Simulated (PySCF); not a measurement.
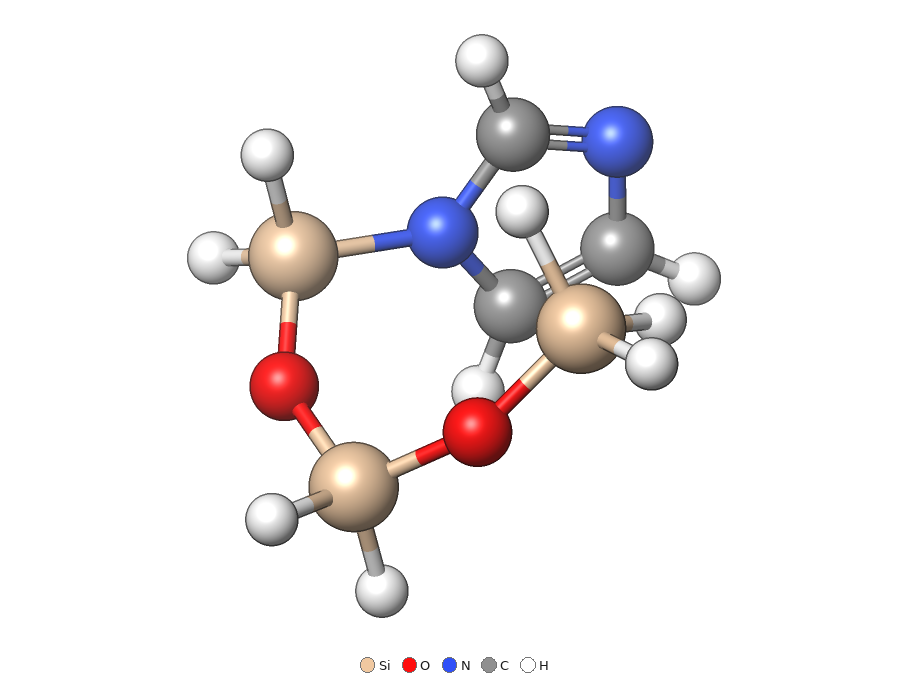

Ball-and-stick drawing of a structure. Double and triple bonds are drawn as two and three sticks.

The geometry was computed by an optimisation with PBE0-D3(BJ)/def2-SVP. No frequency run is at hand to confirm it as a minimum.

> Give the formula.

C3H10N2O2Si3, 20 atoms: 3 carbon, 10 hydrogen, 2 nitrogen, 2 oxygen and 3 silicon.

> Which point group does it belong to?

C1.

More results for the same structure follow; atom numbers are the same in all pictures, views and colours differ.

### Electronic properties

No frequency run is at hand to confirm it as a minimum. Properties computed with PBE0/pcSseg-1 in dimethylsulfoxide (IEF-PCM) (PySCF 2.14.0).

What does the calculation give?

- dipole moment: 3.61 D
- HOMO energy (Kohn–Sham orbital): −6.92 eV
- LUMO energy (Kohn–Sham orbital): 0.01 eV
- HOMO–LUMO gap: 6.93 eV

### NMR shielding

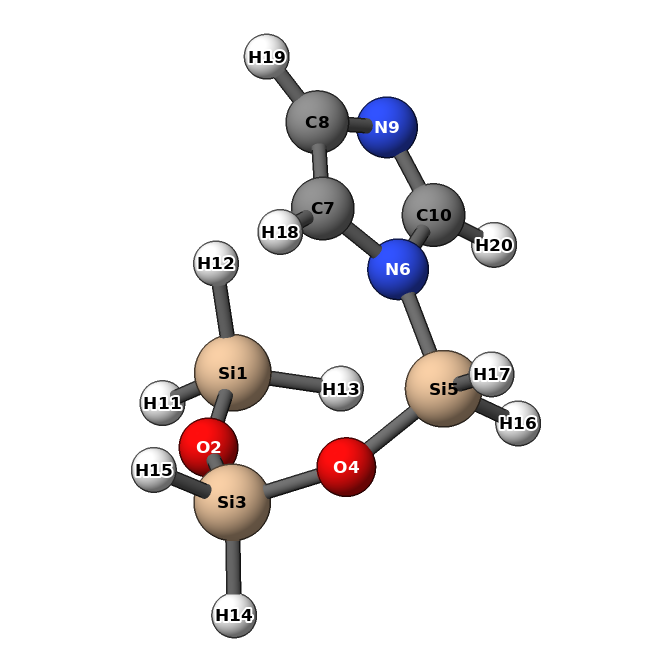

No frequency run is at hand to confirm it as a minimum. Method: GIAO PBE0/pcSseg-1 NMR shielding, non-relativistic, IEF-PCM water (PySCF 2.14.0). Principal shieldings σ11 ≤ σ22 ≤ σ33, span Ω = σ33 − σ11, skew κ = 3(σiso − σ22)/Ω.

> Which Si atom has the most anisotropic shielding?

Si1, with a span of 114 ppm.

Give the shielding tensors of the Si atoms.

| atom | σ11 | σ22 | σ33 | σiso | Ω | κ |
| --- | --- | --- | --- | --- | --- | --- |
| Si1 | 348.9 | 358.5 | 462.8 | 390.1 | 113.9 | 0.83 |
| Si3 | 375.8 | 398.1 | 400.7 | 391.5 | 24.8 | −0.79 |
| Si5 | 353.3 | 397.8 | 410.4 | 387.2 | 57.2 | −0.56 |

Shieldings and span in ppm.

### Charges

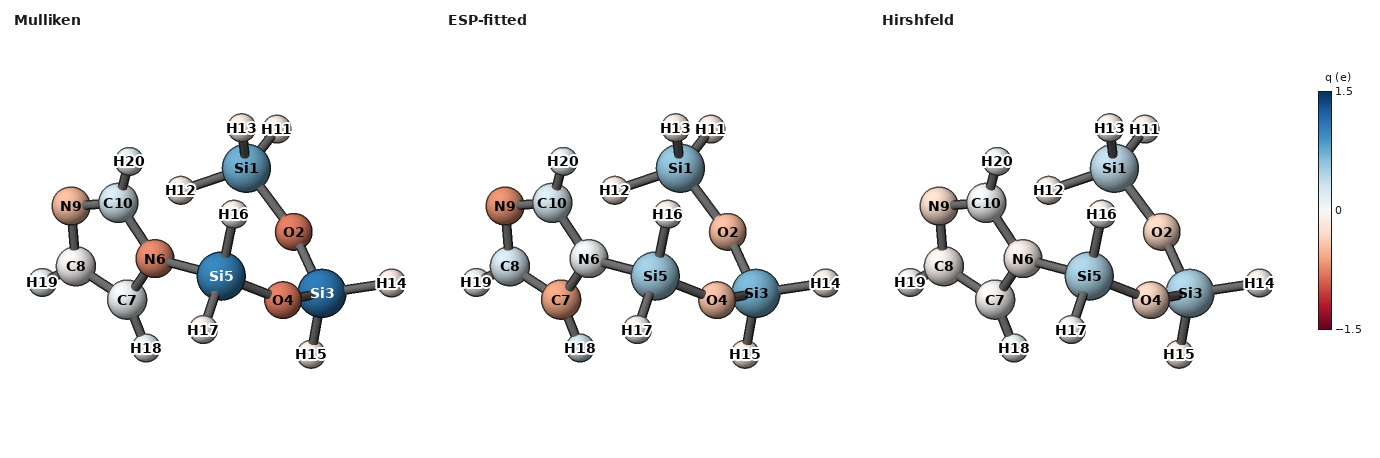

Atomic charges of one calculation by 3 schemes, on one colour scale. No frequency run is at hand to confirm it as a minimum. Computed with PBE0/pcSseg-1 in dimethylsulfoxide (IEF-PCM) (PySCF 2.14.0).

> Which scheme gives the most polar picture (largest mean size of the charges)?

The Mulliken charges are the largest in size here, and the Hirshfeld charges the smallest.

> On which atom do the schemes disagree most?

On N6 (from −0.71 to 0.06 e).

List the charges (e), one line for each set of equivalent atoms.

```json
{"atom": "Si1", "Mulliken": "0.74", "ESP-fitted": "0.59", "Hirshfeld": "0.38"}
{"atom": "O2", "Mulliken": "−0.76", "ESP-fitted": "−0.47", "Hirshfeld": "−0.31"}
{"atom": "Si3", "Mulliken": "1.06", "ESP-fitted": "0.68", "Hirshfeld": "0.47"}
{"atom": "O4", "Mulliken": "−0.77", "ESP-fitted": "−0.44", "Hirshfeld": "−0.31"}
{"atom": "Si5", "Mulliken": "0.99", "ESP-fitted": "0.54", "Hirshfeld": "0.47"}
{"atom": "N6", "Mulliken": "−0.71", "ESP-fitted": "0.06", "Hirshfeld": "−0.10"}
{"atom": "C7", "Mulliken": "0.07", "ESP-fitted": "−0.58", "Hirshfeld": "−0.03"}
{"atom": "C8", "Mulliken": "−0.03", "ESP-fitted": "0.25", "Hirshfeld": "−0.05"}
{"atom": "N9", "Mulliken": "−0.46", "ESP-fitted": "−0.67", "Hirshfeld": "−0.25"}
{"atom": "C10", "Mulliken": "0.28", "ESP-fitted": "0.24", "Hirshfeld": "0.04"}
{"atom": "H11", "Mulliken": "−0.11", "ESP-fitted": "−0.12", "Hirshfeld": "−0.08"}
{"atom": "H12", "Mulliken": "−0.11", "ESP-fitted": "−0.11", "Hirshfeld": "−0.08"}
{"atom": "H13", "Mulliken": "−0.12", "ESP-fitted": "−0.12", "Hirshfeld": "−0.08"}
{"atom": "H14", "Mulliken": "−0.14", "ESP-fitted": "−0.11", "Hirshfeld": "−0.08"}
{"atom": "H15", "Mulliken": "−0.14", "ESP-fitted": "−0.11", "Hirshfeld": "−0.08"}
{"atom": "H16", "Mulliken": "−0.10", "ESP-fitted": "−0.08", "Hirshfeld": "−0.06"}
{"atom": "H17", "Mulliken": "−0.09", "ESP-fitted": "−0.07", "Hirshfeld": "−0.06"}
{"atom": "H18", "Mulliken": "0.14", "ESP-fitted": "0.30", "Hirshfeld": "0.07"}
{"atom": "H19", "Mulliken": "0.12", "ESP-fitted": "0.11", "Hirshfeld": "0.06"}
{"atom": "H20", "Mulliken": "0.15", "ESP-fitted": "0.11", "Hirshfeld": "0.07"}
```

### Ring current

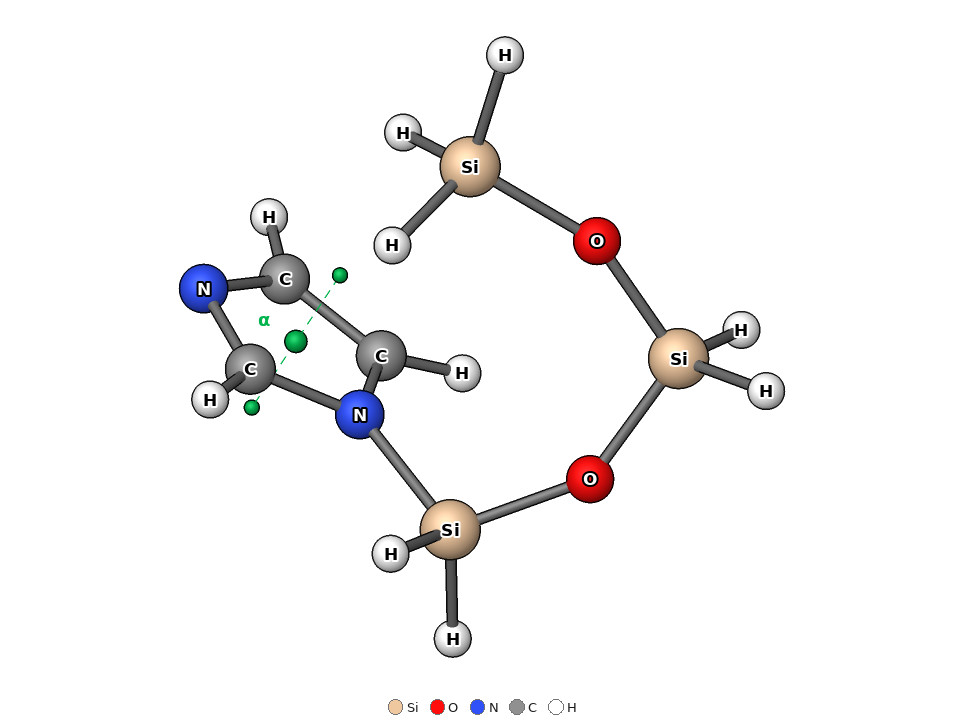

The small points mark where nucleus-independent chemical shifts (NICS) were computed: at the centre of each lettered ring and 1 Å above and below it. No frequency run is at hand to confirm it as a minimum. Properties computed with GIAO PBE0/pcSseg-1 NMR shielding, non-relativistic, IEF-PCM dimethylsulfoxide (PySCF 2.14.0).

Give NICS(0), NICS(1) and the out-of-plane component NICS(1)zz for each ring (means of the two sides).

| ring | members | NICS(0) | NICS(1) | NICS(1)zz |
| --- | --- | --- | --- | --- |
| α | C3N2 | −12.6 | −11.4 | −32.2 |

Values in ppm.

> What do the values say about the ring currents?

Ring α: diatropic, as in an aromatic ring. NICS is one index among several.

Mulliken values depend strongly on the basis set and can even reverse the polarity of a bond.

Wall-clock times with 20 atoms in the input: PBE0/pcSseg-1 NMR shielding (2 runs), 54 to 55 s each; PBE0-D3(BJ)/def2-SVP geometry optimisation, 5.4 min. They ran on one thread (processor not recorded). This isn't a like-for-like benchmark.
